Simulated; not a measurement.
# Simulated STM of Al(310)

What would an STM show on Al(310) at several biases?

Main program and level: unnamed code; plane-wave DFT, PBE, built-in PAW, in the first sound run; inputs show where later runs differ.

**1. Starting point**

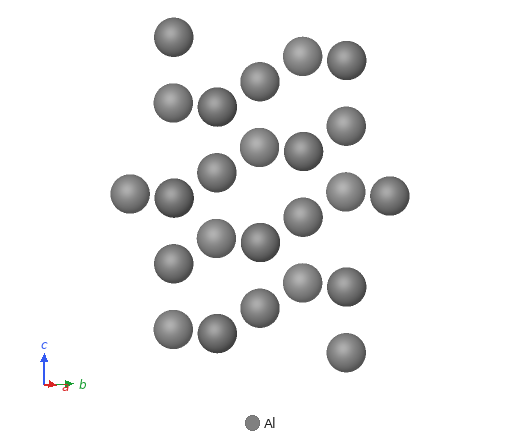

The cell as given, from the side, with the c axis up (aluminium grey). Some periodic images of atoms are drawn too.

The cell holds 15 atoms: 15 Al. Its edges and angles: a = 4.050 Å, b = 6.404 Å, c = 25.965 Å, α = 90.0°, β = 90.0°, γ = 90.0°. Vacuum lies along c.

**2. Relaxing the slab**

The structure is relaxed first, because levels and dipoles at a surface follow the positions of the outer atoms.

The input, input.yaml:

```yaml
crystal:
  lattice:
    - [4.05, 0.0, 0.0]
    - [0.0, 6.40361226, 0.0]
    - [0.0, 0.0, 25.9650571666]
  atoms:
    - { symbol: Al, position: [0.5, 0.9, 0.3273630382] }
    - { symbol: Al, position: [0.0, 0.2, 0.3520254613] }
    - { symbol: Al, position: [0.5, 0.5, 0.3766878844] }
    - { symbol: Al, position: [0.0, 0.8, 0.4013503075] }
    - { symbol: Al, position: [0.5, 0.1, 0.4260127306] }
    - { symbol: Al, position: [0.0, 0.4, 0.4506751538] }
    - { symbol: Al, position: [0.5, 0.7, 0.4753375769] }
    - { symbol: Al, position: [0.0, 0.0, 0.5] }
    - { symbol: Al, position: [0.5, 0.3, 0.5246624231] }
    - { symbol: Al, position: [0.0, 0.6, 0.5493248462] }
    - { symbol: Al, position: [0.5, 0.9, 0.5739872694] }
    - { symbol: Al, position: [0.0, 0.2, 0.5986496925] }
    - { symbol: Al, position: [0.5, 0.5, 0.6233121156] }
    - { symbol: Al, position: [0.0, 0.8, 0.6479745387] }
    - { symbol: Al, position: [0.5, 0.1, 0.6726369618] }
kpoints:
  mp_grid: { grid: [7, 5, 1] }
hamiltonian:
  xc: pbe
scf:
  occupations: { method: fermi_dirac, width: 0.1 }
  convergence: { dr2_threshold: 1.0e-08 }
efield:
  axis: 3
  dipole_correction: true
  ramp_position: 0.97
  ramp_width: 0.06
relax:
  f_tol: 0.015
  max_steps: 90
  constraints: [{ sites: [0, 1, 2, 3, 4] }]
output:
  write_potential: true
  write_density: true
  volumetric_format: npy
```

Started as:

```
> dft run input.yaml --threads 2 --pin off --max-ram 3072MiB --backend cpu --events-out ev --progress --plain --runs-dir out
```

Numbers of over 12 decimals in the logs are rounded to 6 here.

The program printed:

```text
Engine: dft, aarch64-unknown-linux-gnu
Pseudopotentials: kind: paw
Pseudopotential: Al, paw, valence charge 3, recommended cutoff 420 eV (normal), Al.paw
Functional definition: PBE
  parameter kappa = 0.804
  parameter beta = 0.066725
  exchange = pbe_x(kappa = kappa, mu = beta*pi^2/3)
  correlation = pbe_c(beta = beta)
Crystal: 15 atoms, lattice volume = 673.394 Å³
Basis set: ecut = 420 eV, 13203 PW (Γ), exchange–correlation on 60×90×360 points (8 copies of the dense FFT grid, shifted against one another)
Bands: 38, of which v1, the nominal top of the filled ones, is band 23 counted from 1 (22 counted from 0)
Symmetry: 2 space group operations
k-points: 12 of 35 (time reversal used)
Non-local potential: Al, projectors of the file, l = 0: 2, l = 1: 2, l = 2: 1
PAW form: soft (Blöchl's): semilocal exchange-correlation on the pseudo side does not see the compensation charge
PAW one-centre angular grid: Al, 110 points (default); XC on 64 Gauss nodes
Initial density: superposition of atomic densities (neutral atoms: chi_scale 0, normalization atom), corrected by the library's trained network
Initial wavefunctions: pseudopotential atomic-orbital guess
Functional: x = pbe(κ = 0.804, μ = 0.219515), c = pbe(β = 0.066725)
SCF iter   1: F=—  HF=-8059.290384 eV  |F-HF|=—  |Δ(HF+E_count)|=         —  Δρ=9.18e-4  dr2=1.69e-2  ethr=1.77e-3  p=0.000 e·Å  D=9.08e-15 V/Å  ΔV_dip=-0.00 eV  dr2_dipole=7.13e-9  V_vac-E_F(+/−)=4.08/4.08 eV  ⟨swp⟩=11.2  Hψ=3047  notcnv=0  defer=3
efield: sawtooth ramp at fractional position 0.9700 (set: `efield.ramp_position`, or a place that a band, a saddle search or an elastic batch's reference lends), width 0.0600; the density the first Hamiltonian is built on has a dipole p = 0.000 e·Å; the dipole correction subtracts the counter field D = 9.08e-15 V/Å, which shifts the + side's vacuum level by -0.00 eV against the − side's; the planar-averaged density in the ramp window peaks in size at 1.0e-5 e/Å³
preconditioner: auto → LDOS  [metal: Δε(μ)=0.016 eV  Ē_g=6.180 eV  σ=0.100 eV  W_gap=0.04  n_scr=50 (ndim 8)  ℏωp=9.6 eV  f_vac=0.505  D(μ)=6.73/eV (n_scr^D=24)  β→1.0]
SCF iter   2: F=—  HF=-8059.292085 eV  |F-HF|=—  |Δ(HF+E_count)|=   1.70e-3  Δρ=2.29e-4  dr2=1.56e-3  ethr=3.76e-5  p=-0.000 e·Å  D=-9.54e-6 V/Å  ΔV_dip=0.00 eV  dr2_dipole=1.00e-8  V_vac-E_F(+/−)=4.20/4.20 eV  ⟨swp⟩=2.1  Hψ=897  notcnv=0  defer=8
SCF iter   3: F=—  HF=-8059.292159 eV  |F-HF|=—  |Δ(HF+E_count)|=   7.43e-5  Δρ=6.29e-5  dr2=7.00e-5  ethr=3.46e-6  p=-0.000 e·Å  D=-2.36e-6 V/Å  ΔV_dip=0.00 eV  dr2_dipole=1.05e-10  V_vac-E_F(+/−)=4.19/4.19 eV  ⟨swp⟩=2.6  Hψ=731  notcnv=0  defer=8
SCF iter   4: F=—  HF=-8059.292149 eV  |F-HF|=—  |Δ(HF+E_count)|=   1.04e-5  Δρ=1.96e-5  dr2=6.06e-6  ethr=1.56e-7  p=-0.000 e·Å  D=-5.14e-7 V/Å  ΔV_dip=0.00 eV  dr2_dipole=2.34e-13  V_vac-E_F(+/−)=4.19/4.19 eV  ⟨swp⟩=2.3  Hψ=797  notcnv=0  defer=8
SCF iter   5: F=—  HF=-8059.292169 eV  |F-HF|=—  |Δ(HF+E_count)|=   1.99e-5  Δρ=4.22e-6  dr2=3.71e-7  ethr=1.35e-8  p=-0.000 e·Å  D=-1.21e-7 V/Å  ΔV_dip=0.00 eV  dr2_dipole=1.60e-12  V_vac-E_F(+/−)=4.19/4.19 eV  ⟨swp⟩=2.2  Hψ=725  notcnv=0  defer=8
SCF iter   6: F=-8059.292169 eV  HF=-8059.292169 eV  |F-HF|=2.39e-8  |Δ(HF+E_count)|=   2.72e-7  Δρ=8.94e-7  dr2=9.45e-9  ethr=2.22e-11  p=-0.000 e·Å  D=-2.12e-8 V/Å  ΔV_dip=0.00 eV  dr2_dipole=2.33e-16  V_vac-E_F(+/−)=4.19/4.19 eV  ⟨swp⟩=9.1  Hψ=3503  notcnv=0
SCF 1 converged in 6 iterations: F = -8059.292169 eV  dr2 = 9.45e-9
  greatest PAW one-centre occupation: 0.505 electrons in one spin orbital (limit 2), on the Al atom at site 14 (counted from 0), in its partial waves of l = 0
relax step   1: F+E_penalty+E_count = -8059.29216892 eV  Δ(F+E_penalty+E_count) = +0.000e0 eV  max|allowed force component| = 3.587e-1 eV/Å  Δτ_max = 0.0000 Å  (6 SCF iters, accepted)
Initial density: handed on by an earlier stage of this run
Initial wavefunctions: those handed on with the density
iter 1 solved again at ethr=1.84e-4 eV; its pass at ethr=3.10e-3 eV (dr2=8.28e-2 eV) is discarded
SCF iter   1: F=—  HF=-8059.357691 eV  |F-HF|=—  |Δ(HF+E_count)|=         —  Δρ=1.84e-3  dr2=1.12e-1  ethr=1.84e-4  p=-0.000 e·Å  D=-2.11e-8 V/Å  ΔV_dip=0.00 eV  dr2_dipole=2.34e-2  V_vac-E_F(+/−)=4.19/4.19 eV  ⟨swp⟩=2.2  Hψ=2120  notcnv=0  defer=11
efield: sawtooth ramp at fractional position 0.9700 (set: `efield.ramp_position`, or a place that a band, a saddle search or an elastic batch's reference lends), width 0.0600; the density the first Hamiltonian is built on has a dipole p = -0.000 e·Å; the dipole correction subtracts the counter field D = -2.11e-8 V/Å, which shifts the + side's vacuum level by +0.00 eV against the − side's; the planar-averaged density in the ramp window peaks in size at 5.7e-8 e/Å³
eigensolver tolerance schedule calibrated: the retry pair's looser diagonalisation under-reported the residual by θ = 0.26 (0.21/decade); ethr = c·dr2/N_el runs at the constant in force after the calibration composes with the one it found (an armed cap, an earlier calibration), c = 2.2e-2
preconditioner: auto → LDOS  [metal: Δε(μ)=0.011 eV  Ē_g=6.177 eV  σ=0.100 eV  W_gap=0.03  n_scr=50 (ndim 8)  ℏωp=9.6 eV  f_vac=0.504  D(μ)=6.63/eV (n_scr^D=24)  β→1.0]
SCF iter   2: F=—  HF=-8059.346487 eV  |F-HF|=—  |Δ(HF+E_count)|=   1.12e-2  Δρ=4.86e-4  dr2=3.57e-3  ethr=5.47e-5  p=-0.001 e·Å  D=-2.49e-4 V/Å  ΔV_dip=0.01 eV  dr2_dipole=8.28e-6  V_vac-E_F(+/−)=4.20/4.19 eV  ⟨swp⟩=2.2  Hψ=677  notcnv=0  defer=11
SCF iter   3: F=—  HF=-8059.346471 eV  |F-HF|=—  |Δ(HF+E_count)|=   1.60e-5  Δρ=1.41e-4  dr2=7.45e-4  ethr=1.74e-6  p=-0.001 e·Å  D=-2.37e-4 V/Å  ΔV_dip=0.01 eV  dr2_dipole=8.63e-5  V_vac-E_F(+/−)=4.20/4.19 eV  ⟨swp⟩=2.8  Hψ=858  notcnv=0  defer=11
SCF iter   4: F=—  HF=-8059.346422 eV  |F-HF|=—  |Δ(HF+E_count)|=   4.84e-5  Δρ=4.33e-5  dr2=7.12e-5  ethr=3.63e-7  p=-0.000 e·Å  D=-1.20e-4 V/Å  ΔV_dip=0.00 eV  dr2_dipole=9.75e-6  V_vac-E_F(+/−)=4.19/4.19 eV  ⟨swp⟩=2.2  Hψ=717  notcnv=0  defer=11
SCF iter   5: F=—  HF=-8059.346376 eV  |F-HF|=—  |Δ(HF+E_count)|=   4.65e-5  Δρ=9.14e-6  dr2=2.41e-6  ethr=3.47e-8  p=-0.000 e·Å  D=-8.48e-5 V/Å  ΔV_dip=0.00 eV  dr2_dipole=1.66e-7  V_vac-E_F(+/−)=4.19/4.19 eV  ⟨swp⟩=2.8  Hψ=881  notcnv=0  defer=11
SCF iter   6: F=—  HF=-8059.346396 eV  |F-HF|=—  |Δ(HF+E_count)|=   1.99e-5  Δρ=1.84e-6  dr2=6.08e-8  ethr=1.17e-9  p=-0.000 e·Å  D=-6.24e-5 V/Å  ΔV_dip=0.00 eV  dr2_dipole=2.44e-9  V_vac-E_F(+/−)=4.19/4.19 eV  ⟨swp⟩=2.4  Hψ=802  notcnv=0  defer=11
[...]
SCF iter   4: F=—  HF=-8059.322668 eV  |F-HF|=—  |Δ(HF+E_count)|=   1.51e-5  Δρ=3.13e-5  dr2=1.07e-5  ethr=8.01e-7  p=0.003 e·Å  D=8.03e-4 V/Å  ΔV_dip=-0.02 eV  dr2_dipole=6.21e-8  V_vac-E_F(+/−)=4.17/4.19 eV  ⟨swp⟩=2.8  Hψ=805  notcnv=0  defer=12
SCF iter   5: F=—  HF=-8059.322694 eV  |F-HF|=—  |Δ(HF+E_count)|=   2.61e-5  Δρ=8.23e-6  dr2=6.65e-7  ethr=2.38e-8  p=0.003 e·Å  D=8.28e-4 V/Å  ΔV_dip=-0.02 eV  dr2_dipole=2.71e-8  V_vac-E_F(+/−)=4.17/4.19 eV  ⟨swp⟩=2.2  Hψ=755  notcnv=0  defer=12
SCF iter   6: F=—  HF=-8059.322713 eV  |F-HF|=—  |Δ(HF+E_count)|=   1.88e-5  Δρ=1.84e-6  dr2=4.86e-8  ethr=1.48e-9  p=0.003 e·Å  D=8.29e-4 V/Å  ΔV_dip=-0.02 eV  dr2_dipole=3.66e-9  V_vac-E_F(+/−)=4.17/4.19 eV  ⟨swp⟩=2.2  Hψ=770  notcnv=0  defer=12
SCF iter   7: F=-8059.322713 eV  HF=-8059.322713 eV  |F-HF|=9.57e-9  |Δ(HF+E_count)|=   7.72e-8  Δρ=4.34e-7  dr2=2.24e-9  ethr=2.22e-11  p=0.003 e·Å  D=8.28e-4 V/Å  ΔV_dip=-0.02 eV  dr2_dipole=1.47e-12  V_vac-E_F(+/−)=4.17/4.19 eV  ⟨swp⟩=10.2  Hψ=2973  notcnv=0
SCF 3 converged in 7 iterations: F = -8059.322713 eV  dr2 = 2.24e-9
relax step   3: F+E_penalty+E_count = -8059.32271279 eV  Δ(F+E_penalty+E_count) = +2.368e-2 eV  max|allowed force component| = 2.469e-1 eV/Å  Δτ_max = 0.2000 Å  (7 SCF iters, rejected (line search))
[...]
relax step   4: F+E_penalty+E_count = -8059.35025115 eV  Δ(F+E_penalty+E_count) = -3.855e-3 eV  max|allowed force component| = 1.738e-2 eV/Å  Δτ_max = 0.0719 Å  (7 SCF iters, accepted)
SCF iter   1: F=—  HF=-8059.350478 eV  |F-HF|=—  |Δ(HF+E_count)|=         —  Δρ=1.48e-4  dr2=6.27e-4  ethr=7.70e-6  p=0.000 e·Å  D=9.62e-5 V/Å  ΔV_dip=-0.00 eV  dr2_dipole=1.93e-6  V_vac-E_F(+/−)=4.19/4.19 eV  ⟨swp⟩=2.0  Hψ=1093  notcnv=0  defer=11
efield: sawtooth ramp at fractional position 0.9700 (set: `efield.ramp_position`, or a place that a band, a saddle search or an elastic batch's reference lends), width 0.0600; the density the first Hamiltonian is built on has a dipole p = 0.000 e·Å; the dipole correction subtracts the counter field D = 9.62e-5 V/Å, which shifts the + side's vacuum level by -0.00 eV against the − side's; the planar-averaged density in the ramp window peaks in size at 6.5e-8 e/Å³
preconditioner: auto → LDOS  [metal: Δε(μ)=0.022 eV  Ē_g=6.183 eV  σ=0.100 eV  W_gap=0.05  n_scr=50 (ndim 8)  ℏωp=9.6 eV  f_vac=0.506  D(μ)=6.56/eV (n_scr^D=24)  β→1.0]
SCF iter   2: F=—  HF=-8059.350383 eV  |F-HF|=—  |Δ(HF+E_count)|=   9.56e-5  Δρ=4.07e-5  dr2=2.27e-5  ethr=1.39e-6  p=0.000 e·Å  D=3.73e-5 V/Å  ΔV_dip=-0.00 eV  dr2_dipole=1.99e-8  V_vac-E_F(+/−)=4.19/4.19 eV  ⟨swp⟩=2.6  Hψ=773  notcnv=0  defer=11
SCF iter   3: F=—  HF=-8059.350398 eV  |F-HF|=—  |Δ(HF+E_count)|=   1.52e-5  Δρ=1.02e-5  dr2=3.43e-6  ethr=5.05e-8  p=0.000 e·Å  D=1.29e-4 V/Å  ΔV_dip=-0.00 eV  dr2_dipole=3.59e-7  V_vac-E_F(+/−)=4.19/4.19 eV  ⟨swp⟩=2.3  Hψ=758  notcnv=0  defer=11
SCF iter   4: F=—  HF=-8059.350417 eV  |F-HF|=—  |Δ(HF+E_count)|=   1.93e-5  Δρ=2.08e-6  dr2=1.04e-7  ethr=7.62e-9  p=0.000 e·Å  D=1.15e-4 V/Å  ΔV_dip=-0.00 eV  dr2_dipole=8.31e-12  V_vac-E_F(+/−)=4.19/4.19 eV  ⟨swp⟩=2.7  Hψ=732  notcnv=0  defer=11
SCF iter   5: F=-8059.350417 eV  HF=-8059.350417 eV  |F-HF|=7.92e-9  |Δ(HF+E_count)|=   8.94e-8  Δρ=5.83e-7  dr2=6.04e-9  ethr=2.22e-11  p=0.000 e·Å  D=1.18e-4 V/Å  ΔV_dip=-0.00 eV  dr2_dipole=1.52e-10  V_vac-E_F(+/−)=4.19/4.19 eV  ⟨swp⟩=10.3  Hψ=2985  notcnv=0
SCF 5 converged in 5 iterations: F = -8059.350417 eV  dr2 = 6.04e-9
relax step   5: F+E_penalty+E_count = -8059.35041718 eV  Δ(F+E_penalty+E_count) = -1.660e-4 eV  max|allowed force component| = 4.692e-3 eV/Å  Δτ_max = 0.0124 Å  (5 SCF iters, accepted)
NSCF: frozen V_eff on 12 k-points
the band table was solved once a step of the walk had ended and its energy, with any forces and stress, was formed, with the checks that follow a solve (2971 applications of the Hamiltonian). They found nothing against the state; the energy, forces and stress were not computed again (output.eigenvalues in the input reference)
SCF converged after 5 iterations
Free energy (F): -8059.350417 eV
Harris-Foulkes:  -8059.350417 eV  (|F-HF|=7.92e-9)
Internal energy: -8059.137814 eV  (E = F + TS)
E sigma→0 (E₀):  -8059.244115 eV
Entropy (-TS):   -0.212603 eV (-14.174 meV/atom)
Fermi energy:    0.326864 eV
Dipole field:    D = 0.000127 V/Å  (p = 0.000472 e·Å, saw-weighted, corrected)
Work function:   Φ+ = 4.1854 eV   Φ− = 4.1887 eV
Levels:          The Fermi level and band energies are counted from a zero that moves with the ramp; work functions are not
--- Per-component energies (eV) ---
  E_band       = -169.520786
  E_kinetic    = 323.304217
  E_local      = -11725.768115  (includes V_loc(G=0)·N_el)
  E_nonlocal   = 157.385344
  E_hartree    = 5775.180449
  E_xc         = -585.630765
  E_vxc        = -420.341658  (∫ρ·V_xc dr)
  E_paw        = -7009.418937  (= ΣΔE_a)
  E_vpaw       = -54.462922  (= ΣTr[D̂ρ^β])
  E_aug_tail   = -0.000032  (compensation charges beyond the density's cutoff)
  E_efield     = 0.000000  (sawtooth field / dipole correction)
  E_vefield    = -0.000052  (∫n·V_field dr)
  E_ewald      = 5005.810025
  E_smearing   = -0.212603  (= −TS)
  E_closure    = 0.000000  (closes the sum)
  Σ components = -8059.350417   (vs F -8059.350417, Δ=0.00e0)
--- Forces (eV/Å), atoms counted from 1 ---
  atom   1  Al     0.00000000     0.14746902     0.36092348
  atom   2  Al     0.00000000    -0.11834973    -0.09186171
  atom   3  Al     0.00000000     0.06481881    -0.22424940
  atom   4  Al     0.00000000    -0.02946154    -0.02723986
  atom   5  Al     0.00000000    -0.06133857    -0.01653051
  atom   6  Al     0.00000000    -0.00148072     0.00372788
  atom   7  Al     0.00000000     0.00074398     0.00299372
  atom   8  Al     0.00000000    -0.00174923     0.00456808
  atom   9  Al     0.00000000    -0.00180953     0.00005645
  atom  10  Al     0.00000000     0.00115761    -0.00280675
  atom  11  Al     0.00000000     0.00187911     0.00251114
  atom  12  Al     0.00000000    -0.00424627    -0.00370814
  atom  13  Al     0.00000000    -0.00008523    -0.00247696
  atom  14  Al     0.00000000     0.00153018    -0.00469222
  atom  15  Al     0.00000000     0.00091876    -0.00121469
  max |Σ_I F_I| component: 3.37e-6 eV/Å
--- Band table (eV; the first three rows and the last of 12) ---
  k-point 0: bands = [... 19 lower, 0.1997, 0.2514, 1.0960, 1.1245, 1.2580, 1.7477, 1.7819, 2.0941, ... 11 higher]
  k-point 1: bands = [... 19 lower, 0.2976, 0.3646, 0.7400, 0.8640, 1.1095, 1.2691, 1.4223, 1.8458, ... 11 higher]
  k-point 2: bands = [... 19 lower, -0.1677, -0.0241, 0.3493, 0.5902, 0.6677, 0.7763, 1.0766, 1.3550, ... 11 higher]
  k-point 11: bands = [... 19 lower, -0.7125, -0.4081, -0.1851, 0.0341, 0.2710, 0.3241, 0.8548, 0.9215, ... 11 higher]
--- Relaxed structure (5 steps of the walk, 4 accepted, 0 SCFs on fresh bases) ---
  F+E_penalty+E_count = -8059.35041718 eV   max|allowed force component| = 4.692e-3 eV/Å
  atoms:
    - { symbol: Al, position: [0.5, 0.9, 0.327363] }
    - { symbol: Al, position: [0.0, 0.2, 0.3520254613] }
    - { symbol: Al, position: [0.5, 0.5, 0.3766878844] }
    - { symbol: Al, position: [0.0, 0.8, 0.4013503075] }
    - { symbol: Al, position: [0.5, 0.1, 0.426013] }
    - { symbol: Al, position: [0.0, 0.399657, 0.450822] }
    - { symbol: Al, position: [0.5, 0.693469, 0.476104] }
    - { symbol: Al, position: [0.0, -0.00848959, 0.499945] }
    - { symbol: Al, position: [0.5, 0.289431, 0.525247] }
    - { symbol: Al, position: [0.0, 0.581885, 0.551564] }
    - { symbol: Al, position: [0.5, 0.879060, 0.573426] }
    - { symbol: Al, position: [0.0, 0.183398, 0.598679] }
    - { symbol: Al, position: [0.5, 0.480012, 0.628351] }
    - { symbol: Al, position: [0.0, 0.782956, 0.649791] }
    - { symbol: Al, position: [0.5, 0.070793, 0.667910] }
```

Elapsed: 2.4 min, on 2 threads of Arm Neoverse N1, shared host; peak memory 0.81 GiB.

Step by step:

```
step  energy less that of the first step (eV)  largest force component (eV/Å)
   1                                   0.0000                          0.3587
   2                                  -0.0542                          0.0597
   3                                  -0.0305                          0.2469
   4                                  -0.0581                          0.0174
   5                                  -0.0582                          0.0047
```

Relaxation step 3 was tried and not accepted.

Forces are held to the 2 operations that the run works with; a distortion that breaks them can't arise in this run.

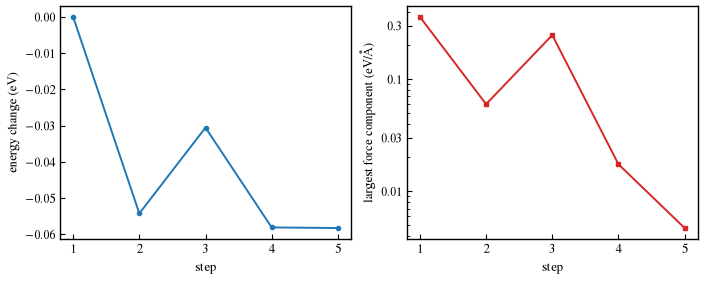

Energy and largest force along the relaxation.

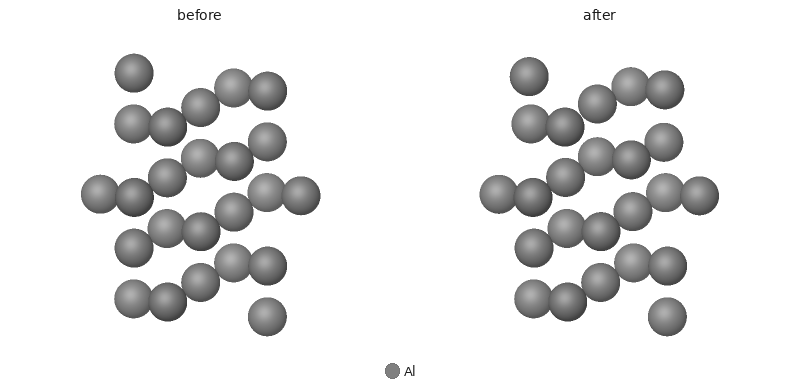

Before and after, at one scale.

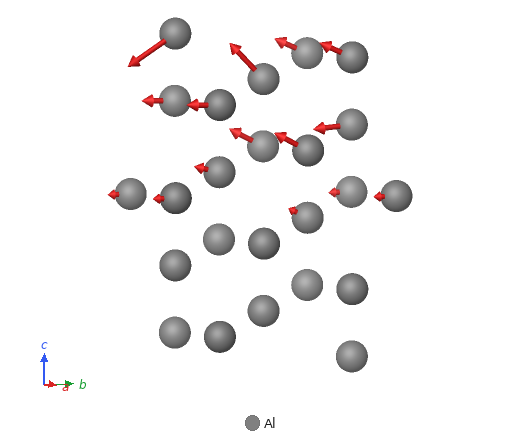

Displacements in the relaxation, exaggerated; the longest in the cell stands for 0.22 Å. Some periodic images of atoms are drawn too.

The atoms that moved most (Å):

```
atom     dx      dy      dz  length
Al15  0.000  -0.187  -0.123   0.224
Al13  0.000  -0.128   0.131   0.183
Al11  0.000  -0.134  -0.015   0.135
Al10  0.000  -0.116   0.058   0.130
Al14  0.000  -0.109   0.047   0.119
Al12  0.000  -0.106   0.001   0.106
 Al9  0.000  -0.068   0.015   0.069
 Al8  0.000  -0.054  -0.001   0.054
```

This step gave:

```
energy at zero smearing   : -8059.2441 eV
work function, upper face : 4.185 eV
dipole along the normal   : 4.72e-4 e·Å
```

The relaxation took 5 steps and lowered the energy by 0.058 eV; the largest force on the free atoms ends at 0.0047 eV/Å.

The work function of the upper face is 4.19 eV.

[end of part 1 of 3]

[Logs are printed without paths, hosts, clocks, repeated set-up lines and the standing remarks that a program may print on its own settings, such as how far it seeks lower states.]

[Hosts, paths, dates, database ids (printed as entryN), source tags and the programs' standing remarks are cut or masked in the printed files.]
